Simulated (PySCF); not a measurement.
C4H4ClN3S: NMR shielding calculation

System: C4H4ClN3S, SMILES CSc1cc(Cl)nnn1.
Method: GIAO PBE0/pcSseg-1 NMR shielding, non-relativistic, gas phase (PySCF 2.14.0).

The geometry comes from this level: GFN2-xTB. Figures and captions count atoms from 1; the log counts them from 0 in places.

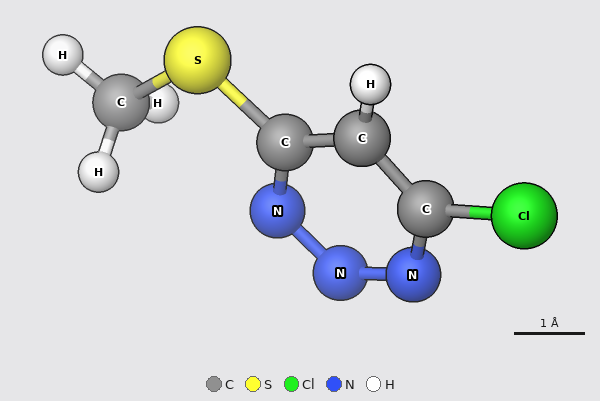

Figure 1. The structure (ball-and-stick view, seen at a tilt). Bond lengths as drawn: C–C 1.38 to 1.40 Å, C–Cl 1.71 Å, C–H 1.08 Å, C–N 1.33 to 1.34 Å, C–S 1.73 to 1.81 Å and N–N 1.28 Å.

### The input
```
{"job": {"kind": "nmr", "xc": "PBE0", "basis": "pcSseg-1"}, "charge": 0, "multiplicity": 1}
C     -2.595482    -0.249954    -0.072586
S     -1.476957     1.081701     0.439070
C      0.054906     0.296745     0.232089
C      1.255369     0.960226     0.515468
C      2.389962     0.198013     0.300305
Cl     3.952016     0.831165     0.589504
N      2.320904    -1.058576    -0.139458
N      1.174497    -1.586919    -0.373998
N      0.064801    -0.966766    -0.207235
H     -2.376807    -0.521024    -1.099787
H     -3.602314     0.143651     0.019437
H     -2.450758    -1.103934     0.580273
H      1.285474     1.976160     0.870168
```

The first line tells a small driver script what to run in PySCF; the rest is the geometry in Å.

Machine: 1 CPU thread, shared host.

Command:
```bash
OMP_NUM_THREADS=1 python <driver script> task.json out
```

### What the program printed
```
coarse grid: 13264 points
cycle   1  E = -1176.5727825559  dE =  1.762e+00  |g| = 4.774e-01  |ddm| = 3.910e+00
cycle   2  E = -1176.5473033431  dE =  2.548e-02  |g| = 5.832e-01  |ddm| = 9.978e-01
cycle   3  E = -1176.6203661027  dE = -7.306e-02  |g| = 1.026e-01  |ddm| = 6.082e-01
cycle   4  E = -1176.6221586847  dE = -1.793e-03  |g| = 5.134e-02  |ddm| = 1.212e-01
cycle   5  E = -1176.6227907959  dE = -6.321e-04  |g| = 1.241e-02  |ddm| = 5.883e-02
cycle   6  E = -1176.6228219765  dE = -3.118e-05  |g| = 4.662e-03  |ddm| = 1.371e-02
cycle   7  E = -1176.6228265822  dE = -4.606e-06  |g| = 1.268e-03  |ddm| = 5.203e-03
final grid: 122792 points
cycle   8  E = -1176.6737812291  dE = -2.996e-05  |g| = 8.460e-03  |ddm| = 3.654e-02
cycle   9  E = -1176.6737662657  dE =  1.496e-05  |g| = 1.130e-02  |ddm| = 1.956e-02
cycle  10  E = -1176.6737973913  dE = -3.113e-05  |g| = 1.884e-03  |ddm| = 1.292e-02
cycle  11  E = -1176.6737980907  dE = -6.994e-07  |g| = 6.591e-04  |ddm| = 2.240e-03
cycle  12  E = -1176.6737981915  dE = -1.008e-07  |g| = 1.223e-04  |ddm| = 7.353e-04
cycle  13  E = -1176.6737981944  dE = -2.957e-09  |g| = 5.357e-05  |ddm| = 1.643e-04
cycle  14  E = -1176.6737981951  dE = -6.548e-10  |g| = 1.184e-05  |ddm| = 5.447e-05
```

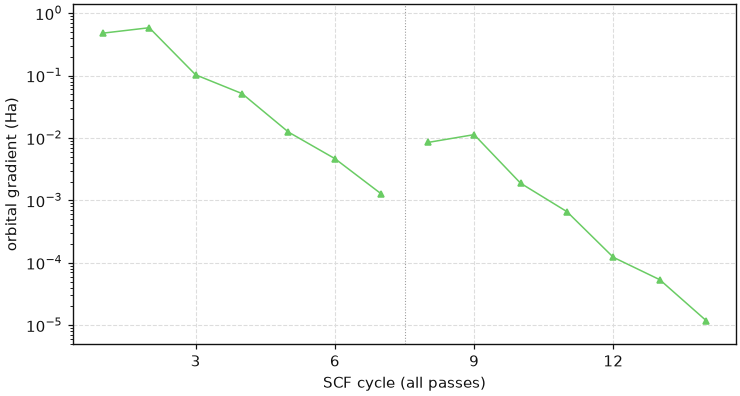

Figure 2. Convergence of the self-consistent field: orbital gradient against the SCF cycle. The dotted line marks the change from a coarse to the final integration grid. The first 7 cycles use a coarse grid, the final grid takes over at cycle 8, and the field converges after 14 cycles in all.

```
converged SCF energy = -1176.6737981951

GIAO shielding tensors (ppm)
atom      isotropic    diamagn.    paramagn.     s11        s22        s33       span
  0 C      166.894     249.800     -82.906    160.322    160.820    179.540     19.218
  1 S      466.441    1056.705    -590.264    286.382    400.921    712.020    425.638
  2 C       15.073     256.916    -241.843    -81.383    -11.022    137.625    219.007
  3 C       65.400     254.559    -189.159    -35.367     74.061    157.505    192.872
  4 C       20.328     250.756    -230.428    -81.472     38.605    103.852    185.325
  5 Cl     661.702    1144.102    -482.400    494.699    528.480    961.926    467.227
  6 N     -141.673     324.688    -466.361   -443.962   -198.614    217.557    661.519
  7 N     -266.309     311.109    -577.418   -754.632   -225.197    180.901    935.533
  8 N     -136.966     328.120    -465.086   -438.115   -218.606    245.825    683.940
  9 H       28.493      29.874      -1.381     23.490     25.861     36.127     12.637
 10 H       29.484      27.590       1.894     24.554     26.883     37.014     12.459
 11 H       28.498      29.675      -1.177     23.493     25.863     36.138     12.646
 12 H       24.519      31.064      -6.546     19.872     22.210     31.473     11.602
```

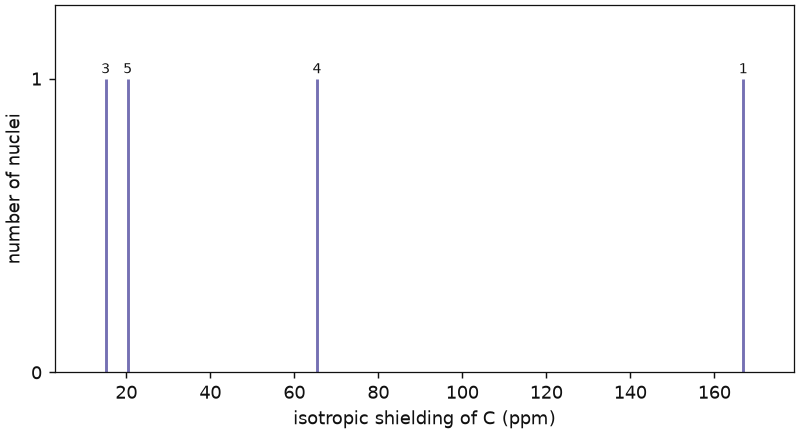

Figure 3. Isotropic shieldings of the carbon nuclei in this fixed geometry, labelled by atom number; shielding grows to the right, so chemical shift grows to the left. The least shielded is C3 (15.1 ppm), the most shielded C1 (166.9 ppm).

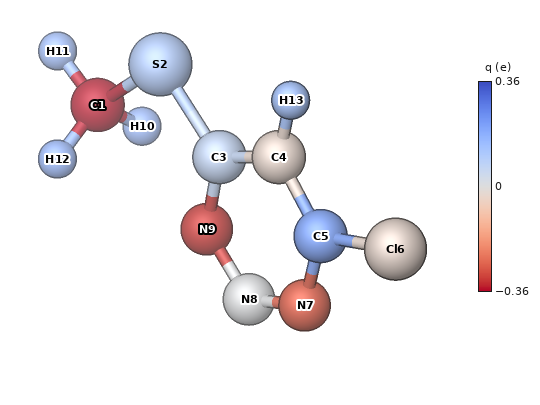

Figure 4. Mulliken charges, as the colour of each atom (ball-and-stick view, seen at a tilt; atoms are numbered from 1 in the order of the input; Mulliken charges depend strongly on the basis). By element: C −0.35 to +0.19, S +0.10, Cl −0.03, N −0.32 to 0.00 and H +0.12 to +0.17 e.

### Results in brief

| quantity | value |
| --- | --- |
| outcome | converged |
| total energy | −1176.673798 hartree |
| HOMO | −7.39 eV |
| LUMO | −2.13 eV |
| dipole moment | 4.00 D |
| isotropic shielding, C | 15.1 to 166.9 ppm |
| isotropic shielding, S | 466.4 ppm |
| isotropic shielding, Cl | 661.7 ppm |
| isotropic shielding, N | −266.3 to −137.0 ppm |
| isotropic shielding, H | 24.5 to 29.5 ppm |
| wall time | 25 s |
| peak memory | 0.87 GiB |

Hardware: one thread of Arm Neoverse V2. The machine was shared with other jobs.
